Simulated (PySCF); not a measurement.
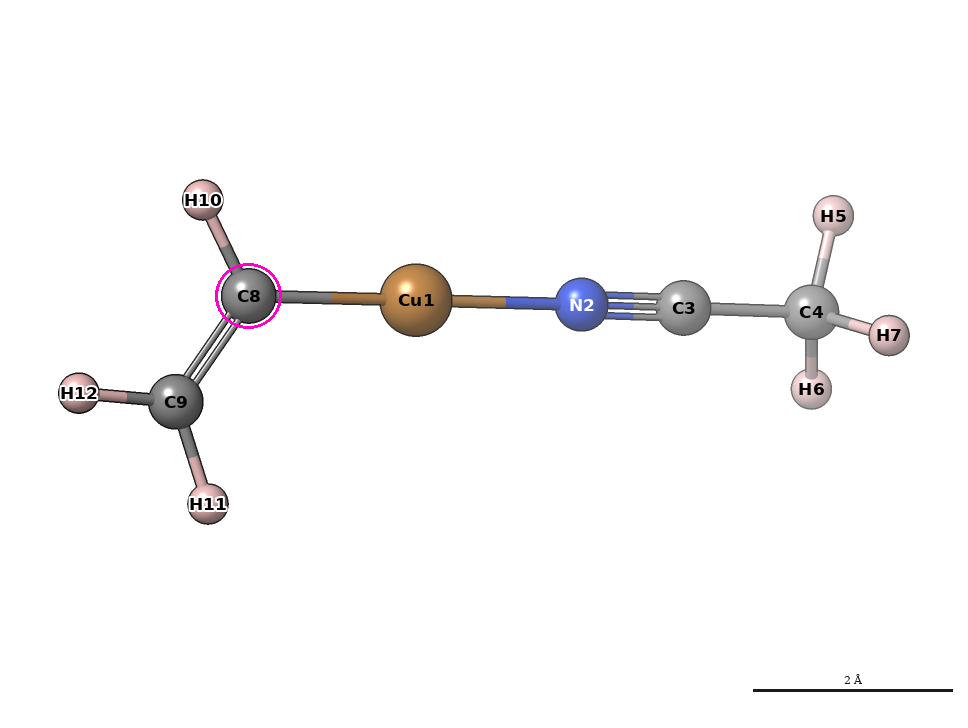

Orthographic view. Distant atoms are faded towards the background colour. Charge 0, singlet. Computed geometry: PBE0-D3(BJ)/def2-SVP optimisation. No frequency run is at hand to confirm it as a minimum.

Name the neighbours of the circled atom.

Answer. The circled atom is C8; it is bonded to Cu1, C9, H10.

Of C4 and H7, which is nearer the viewer?

Answer. H7; the bond to C4 points away from the viewer, so it looks shorter than its 1.10 Å.

What is the shortest path along bonds from the circled atom to H5?

Answer. C8–Cu1–N2–C3–C4–H5, 5 bonds; through space the two are 6.83 Å apart.

Which atom is nearest the viewer?

Answer. H12, 2.1 Å in front of the mean position.

Run time: the PBE0-D3(BJ)/def2-SVP geometry optimisation behind this (12 atoms in its input) took 89 s of wall time on one thread of Arm Neoverse V1, with a peak memory of 0.55 GiB. The host was shared with other jobs, which can slow a run.
